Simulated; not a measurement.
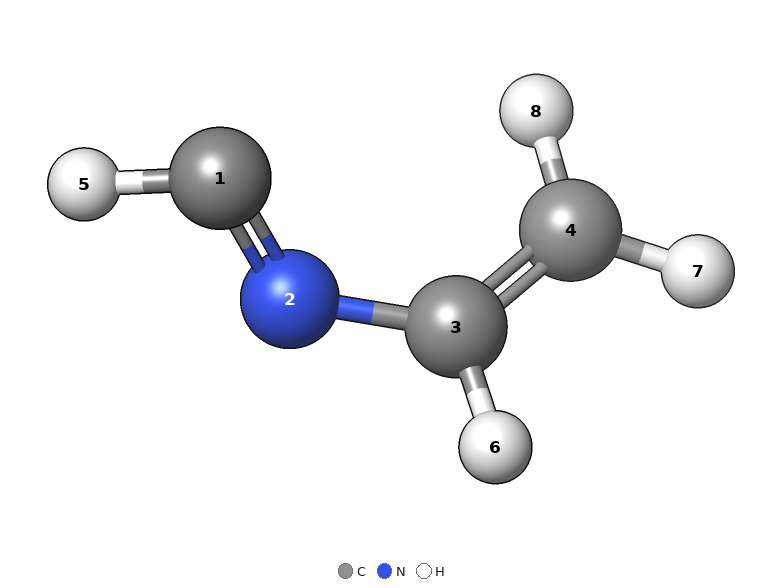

The atoms are numbered. The species has charge −1 and is a spin singlet. Computed geometry: PBE0-D4/def2-TZVPD optimisation. No frequency run is at hand to confirm it as a minimum.

Estimate the angles N2–C1–H5, C1–N2–C3, N2–C3–C4, N2–C3–H6, C4–C3–H6, C3–C4–H7, C3–C4–H8, H7–C4–H8.

| angle | degrees |
| --- | --- |
| N2–C1–H5 | 106.2 |
| C1–N2–C3 | 125.5 |
| N2–C3–C4 | 127.3 |
| N2–C3–H6 | 114.3 |
| C4–C3–H6 | 118.2 |
| C3–C4–H7 | 120.9 |
| C3–C4–H8 | 120.6 |
| H7–C4–H8 | 118.6 |

Run time: the PBE0-D4/def2-TZVPD relaxation behind this (8 atoms in its input) took 43 s on 2 threads of Arm Neoverse V1. The host was shared with other jobs. The program was a development build.
